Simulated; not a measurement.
A series of calculations on CH5Cl2NOSi

**1. Relaxation**

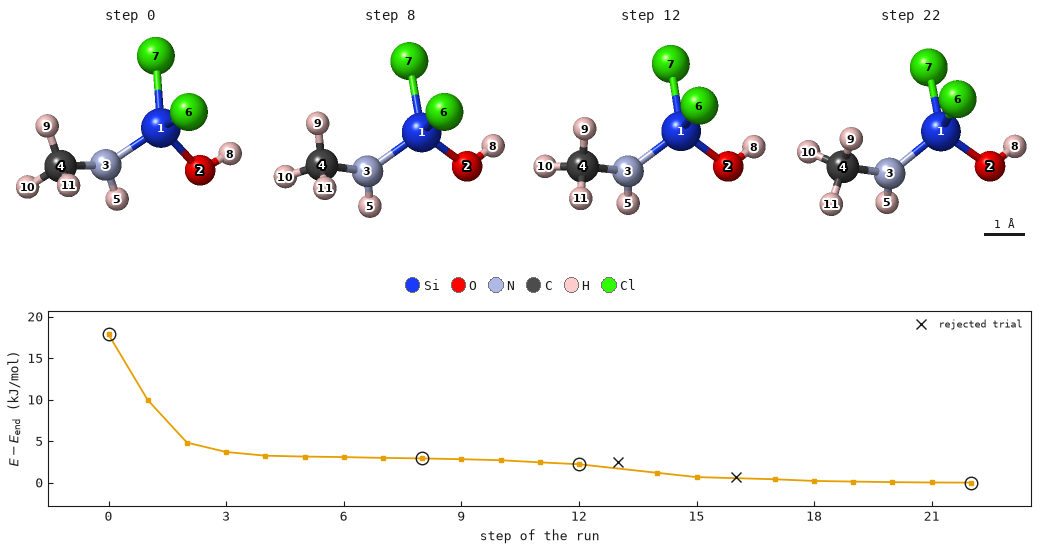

Frames of a relaxation of CH5Cl2NOSi, marked on the history of the run. A ball-and-stick model, seen at a tilt.

The run was meant to prepare an end point of a later path (reaction) calculation, from a guessed geometry; whether the relaxed structure still is that end point isn't judged here.

Theory: UKS BLYP-D4/def2-SVP. Settings: collinear spin; force threshold 0.03 eV/Å; at most 50 steps.

What happens along the run?

Answer. After 20 accepted moves (22 points after the start) the energy has fallen by 17.9 kJ/mol. The largest force component goes from 1.4 to 0.018 eV/Å. The line search rejected the trial steps at points 13, 16 of the run, counted from 0. The largest move after the best rigid fit is that of H9, 0.97 Å. Largest moves by element: H 0.97 Å, Cl 0.52 Å, O 0.34 Å, N 0.27 Å, Si 0.11 Å, C 0.09 Å. Among the contacts that change: Si1–O2 1.725 → 1.664 Å, Si1–Cl7 2.084 → 2.104 Å, Si1–N3 1.699 → 1.708 Å, C4–H10 1.109 → 1.114 Å. Bond angles that change, for instance: Si1–N3–H5 104.2° → 115.6°, O2–Si1–N3 97.3° → 106.4°, N3–Si1–Cl6 113.8° → 108.4°. From step 0 to 8: H9 moves most (0.29 Å), energy −14.9 kJ/mol. From step 8 to 12: H9 moves most (0.38 Å), energy −0.70 kJ/mol. From step 12 to 22: H9 moves most (0.41 Å), energy −2.22 kJ/mol.

**2. Relaxation**

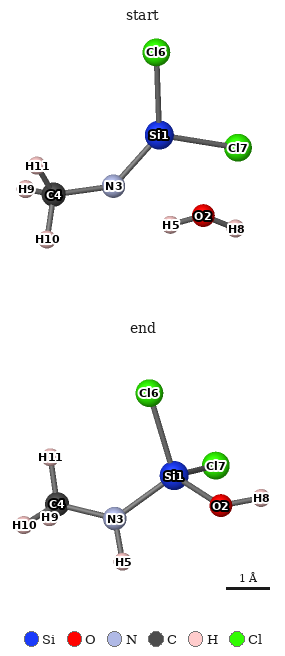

The structure of CH5Cl2NOSi before (top) and after (bottom) a relaxation, at one scale.

The picture is a ball-and-stick view, seen at a tilt.

The run was meant to prepare an end point of a later path (reaction) calculation, from a guessed geometry; whether the relaxed structure still is that end point isn't judged here.

The calculation used an electronic-structure code, UKS BLYP-D4/def2-SVP.

Input
```yaml
crystal:
  periodic: [false, false, false]
  atoms:
    - { symbol: Si, position_ang: [-0.085161, 1.262755, 0.545245] }
    - { symbol: O, position_ang: [2.428555, -0.369662, -0.063028] }
    - { symbol: "N", position_ang: [-0.657901, 0.125959, -0.427074] }
    - { symbol: C, position_ang: [-1.505478, -1.043736, -0.307972] }
    - { symbol: H, position_ang: [1.559336, -0.559324, -0.471218] }
    - { symbol: Cl, position_ang: [-0.194117, 1.559956, 2.594557] }
    - { symbol: Cl, position_ang: [0.929599, 2.841687, -0.301098] }
    - { symbol: H, position_ang: [2.782974, 0.320783, -0.6592] }
    - { symbol: H, position_ang: [-2.554288, -0.801305, -0.591428] }
    - { symbol: H, position_ang: [-1.165065, -1.827383, -1.02209] }
    - { symbol: H, position_ang: [-1.538353, -1.50983, 0.703305] }
magnetization:
  spin_polarized: true
basis:
  gaussian: { orbitals: def2-SVP }
hamiltonian:
  xc: blyp
  dispersion: d4
relax:
  f_tol: 0.03
  max_steps: 50
```

Command:
```bash
dft run input.yaml --threads 4 --pin off --max-ram 5120MiB --backend cpu --events-out ev --progress --plain --runs-dir out
```

**Describe what moved and what it gained.**

H5 moves most after the best rigid fit: 1.46 Å. By element the largest moves are H 1.46 Å, Si 1.04 Å, N 0.93 Å, Cl 0.86 Å, O 0.78 Å, C 0.11 Å. Among the contacts that change: O2–H5 0.979 → 2.799 Å, Si1–O2 3.058 → 1.664 Å, N3–H5 2.321 → 1.024 Å, Si1–N3 1.602 → 1.708 Å. New bonds form, among them: N3–H5 (2.32 → 1.02 Å), Si1–O2 (3.06 → 1.66 Å). Bonds break, among them: O2–H5 (0.98 → 2.80 Å). Among the angles between lasting bonds that change: N3–Si1–Cl6 133.1° → 108.4°, Si1–N3–C4 137.1° → 127.6°, N3–C4–H11 115.4° → 109.5°. Over 30 accepted moves (33 points after the start) the energy falls by 70.4 kcal/mol. Largest force component: 0.27 eV/Å at the start, 0.011 eV/Å at the end. The line search rejected the trial steps at points 18, 27, 31 of the run, counted from 0.

Limits of the set-up: the start holds two separate molecules, 2.3 Å apart at their closest, whose relative position is a soft coordinate.

**3. Path**

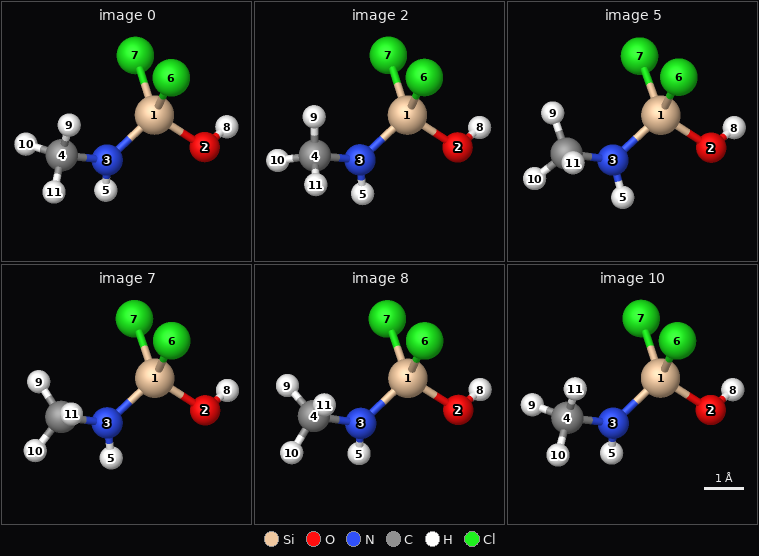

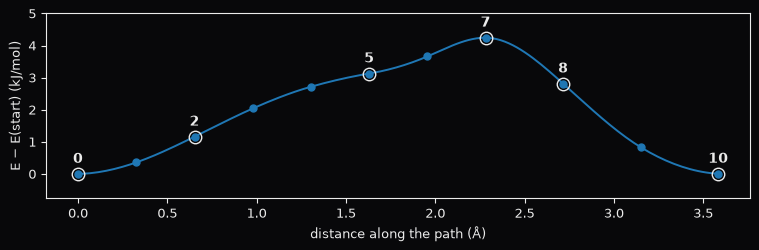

A search for the minimum-energy path of CH5Cl2NOSi by the nudged elastic band. Images are numbered from 0 (start) to 10 (end). The picture is a ball-and-stick view, seen at a tilt.

Method: UKS BLYP-D4/def2-SVP. Set-up: 9 movable images; climbing image; force threshold 0.05 eV/Å; iteration limit 60; starting path through a guess of the saddle point.

Question: What happens along the path, and what is the barrier?

Answer: The two ends have the same energy, and the highest point, image 7, lies 4.25 kJ/mol above the start. No bond forms or breaks between the ends. Among the angles between lasting bonds that change up to the highest image: N3–C4–H10 113.1° → 109.9°, N3–C4–H9 109.4° → 111.8°. The band converged in 17 iterations. The largest component of the band force went from 9.9 to 0.037 eV/Å. The climbing image converged on the top of the path. Its vibrational analysis gives one imaginary mode (201i cm⁻¹), as a transition state must have.

Wall-clock times: BLYP-D4/def2-SVP relaxation (2 runs, 11 atoms), 1.7 to 2.5 min each; BLYP-D4/def2-SVP vibrational analysis, 2.2 min; BLYP-D4/def2-SVP path search (11 atoms), 10 min. They ran on 4 threads of Arm Neoverse N1. This isn't a like-for-like benchmark. The hosts were shared, and the program was a development build.
